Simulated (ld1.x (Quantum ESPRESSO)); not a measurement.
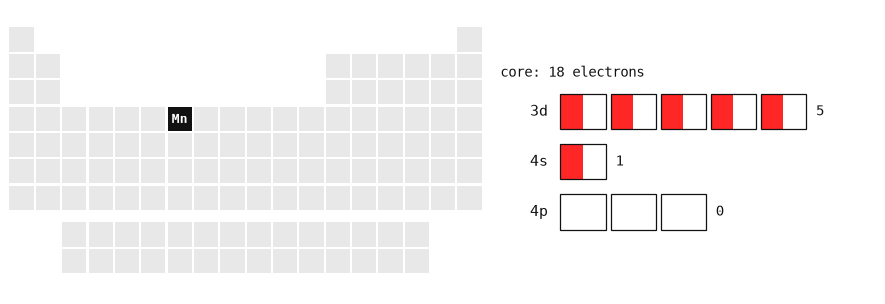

Fig. 1: Left, the place of manganese in the periodic table; right, the valence shells of the reference configuration: a box for each of the 2l + 1 orbitals, shaded by the share of the shell that is filled, with the electron count at the right.

## Mn: pseudopotential generation

Manganese (Mn, Z = 25), core [Ar], reference valence 3d5 4s1 4p0 (an ion of charge +1), valence charge 7. Level asked for: TM potential, LDA (PZ), scalar-relativistic, made with ld1.x (Quantum ESPRESSO) 7.5.

Input file:
```
 &input
   title='Mn', zed=25., rel=1, dft='PZ', iswitch=3,
   config='[Ar] 3d5 4s1 4p0',
   nld=3, rlderiv=2.35, eminld=-3.0, emaxld=5.0, deld=0.02
 /
 &inputp
   pseudotype=2, tm=.true., lloc=0,
   nlcc=.false.,
   file_pseudopw='Mn.UPF', file_wfcaegen='ae.wfc', file_wfcncgen='nc.wfc', file_beta='beta', file_chi='chi'
 /
3
4P  2  1   0.00   0.00  2.14  2.14  0.0
3D  3  2   5.00   0.00  0.90  0.90  0.0
4S  1  0   1.00   0.00  1.70  1.70  0.0
 &test
   configts(1)='3d5 4s1 4p0'
 /
```

Launched with:
```bash
ld1.x < Mn.in > Mn.out
```

Output:
```
     Program LD1 v.7.5
     --------------------------- All-electron run ----------------------------

     Mn
     scalar relativistic calculation

     atomic number is 25.00
     dft =PZ   lsd =0 sic =0 latt =0  beta=0.20 tr2=1.0E-14
     Exchange-correlation= PZ
                           (   1   1   0   0   0   0   0)
     mesh =1187 r(mesh) = 100.09544 a.u. xmin = -7.00 dx = 0.01250
     1 Ry =  13.60569312 eV, c = 137.03599908

     n l     nl                  e(Ry)          e(Ha)          e(eV)
     1 0     1S 1( 2.00)      -472.0818      -236.0409     -6422.9995
     2 0     2S 1( 2.00)       -55.1536       -27.5768      -750.4034
     2 1     2P 1( 6.00)       -46.8909       -23.4455      -637.9835
     3 0     3S 1( 2.00)        -6.8873        -3.4437       -93.7068
     3 1     3P 1( 6.00)        -4.6155        -2.3078       -62.7974
     3 2     3D 1( 5.00)        -1.1181        -0.5591       -15.2130
     4 0     4S 1( 1.00)        -0.8945        -0.4473       -12.1707
     4 1     4P 1( 0.00)        -0.5435        -0.2718        -7.3951

     final scf error:  6.6E-15 reached in  26 iterations

     Etot =   -2311.639903 Ry,   -1155.819951 Ha,  -31451.463127 eV

     Ekin =    2336.056047 Ry,    1168.028024 Ha,   31783.661696 eV
     Encl =   -5508.575401 Ry,   -2754.287700 Ha,  -74947.986449 eV
     Eh   =     959.938625 Ry,     479.969313 Ha,   13060.630354 eV
     Exc  =     -99.059174 Ry,     -49.529587 Ha,   -1347.768727 eV

     normalization and overlap integrals

     s(1S/1S) =  1.000000  <r> =   0.0610  <r2> =    0.0050  r(max) =   0.0400
     s(2S/2S) =  1.000000  <r> =   0.2801  <r2> =    0.0927  r(max) =   0.2331
     s(2P/2P) =  1.000000  <r> =   0.2474  <r2> =    0.0753  r(max) =   0.1885
     s(3S/3S) =  1.000000  <r> =   0.8536  <r2> =    0.8419  r(max) =   0.7361
     s(3P/3P) =  1.000000  <r> =   0.9056  <r2> =    0.9685  r(max) =   0.7547
     s(3D/3D) =  1.000000  <r> =   1.1872  <r2> =    1.8620  r(max) =   0.7547
     s(4S/4S) =  1.000000  <r> =   2.7819  <r2> =    8.8366  r(max) =   2.3540
     s(4P/4P) =  1.000000  <r> =   3.4722  <r2> =   13.8564  r(max) =   2.9114

     ------------------------ End of All-electron run ------------------------

     --------------------- Generating NC pseudopotential ---------------------

      Generating local pot.: lloc=0, matching radius rcloc =   1.7000

      Wfc   4P  rcut= 2.130  Using Troullier-Martins method

      Wfc   3D  rcut= 0.910  Using Troullier-Martins method

     ------------------- End of pseudopotential generation -------------------

     --------------------------- All-electron run ----------------------------

     Mn
     scalar relativistic calculation

     atomic number is 25.00
     dft =PZ   lsd =0 sic =0 latt =0  beta=0.20 tr2=1.0E-14
     Exchange-correlation= PZ
                           (   1   1   0   0   0   0   0)
     mesh =1187 r(mesh) = 100.09544 a.u. xmin = -7.00 dx = 0.01250
     1 Ry =  13.60569312 eV, c = 137.03599908

     n l     nl                  e(Ry)          e(Ha)          e(eV)
     1 0     1S 1( 2.00)      -472.0818      -236.0409     -6422.9995
     2 0     2S 1( 2.00)       -55.1536       -27.5768      -750.4034
     2 1     2P 1( 6.00)       -46.8909       -23.4455      -637.9835
     3 0     3S 1( 2.00)        -6.8873        -3.4437       -93.7068
     3 1     3P 1( 6.00)        -4.6155        -2.3078       -62.7974
     3 2     3D 1( 5.00)        -1.1181        -0.5591       -15.2130
     4 0     4S 1( 1.00)        -0.8945        -0.4473       -12.1707
     4 1     4P 1( 0.00)        -0.5435        -0.2718        -7.3951

     final scf error:  6.6E-15 reached in  26 iterations

     Etot =   -2311.639903 Ry,   -1155.819951 Ha,  -31451.463127 eV

     Ekin =    2336.056047 Ry,    1168.028024 Ha,   31783.661696 eV
     Encl =   -5508.575401 Ry,   -2754.287700 Ha,  -74947.986449 eV
     Eh   =     959.938625 Ry,     479.969313 Ha,   13060.630354 eV
     Exc  =     -99.059174 Ry,     -49.529587 Ha,   -1347.768727 eV

     normalization and overlap integrals

     s(1S/1S) =  1.000000  <r> =   0.0610  <r2> =    0.0050  r(max) =   0.0400
     s(2S/2S) =  1.000000  <r> =   0.2801  <r2> =    0.0927  r(max) =   0.2331
     s(2P/2P) =  1.000000  <r> =   0.2474  <r2> =    0.0753  r(max) =   0.1885
     s(3S/3S) =  1.000000  <r> =   0.8536  <r2> =    0.8419  r(max) =   0.7361
     s(3P/3P) =  1.000000  <r> =   0.9056  <r2> =    0.9685  r(max) =   0.7547
     s(3D/3D) =  1.000000  <r> =   1.1872  <r2> =    1.8620  r(max) =   0.7547
     s(4S/4S) =  1.000000  <r> =   2.7819  <r2> =    8.8366  r(max) =   2.3540
     s(4P/4P) =  1.000000  <r> =   3.4722  <r2> =   13.8564  r(max) =   2.9114

     ------------------------ End of All-electron run ------------------------

     Computing logarithmic derivative in   2.33940

 %%%%%%%%%%%%%%%%%%%%%%%%%%%%%%%%%%%%%%%%%%%%%%%%%%%%%%%%%%%%%%%%%%%%%%%%%%%%%%
     Error in routine run_pseudo (1):
     Errors in PS-KS equation
 %%%%%%%%%%%%%%%%%%%%%%%%%%%%%%%%%%%%%%%%%%%%%%%%%%%%%%%%%%%%%%%%%%%%%%%%%%%%%%

     stopping ...
```

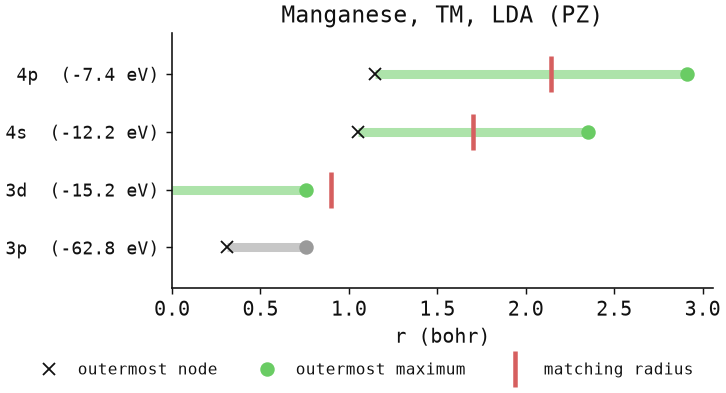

Fig. 2: Outer shells of the all-electron reference atom: each bar runs from the outermost node (or the nucleus) to the outermost maximum of u(r); the tick is the radius chosen for the pseudo-wave. Shells without a tick have no pseudo-wave of their own. Levels, nodes and maxima are from ld1.x, scalar-relativistic.

- Radii against the shells: 3d: 0.90 bohr, outside the maximum; 4s: 1.70 bohr, between node and maximum; 4p: 2.14 bohr, between node and maximum.

What the run reported:

| quantity | value |
| --- | --- |
| outcome | ended with an error |
| hardware | 1 CPU thread, shared host |
| wall time | 0.82 s |

Diagnosis:

The generator stopped with the message “run_pseudo: Errors in PS-KS equation”. In words: the pseudo-atom solver did not find the valence states with the expected number of nodes, which is the usual sign of a ghost state.
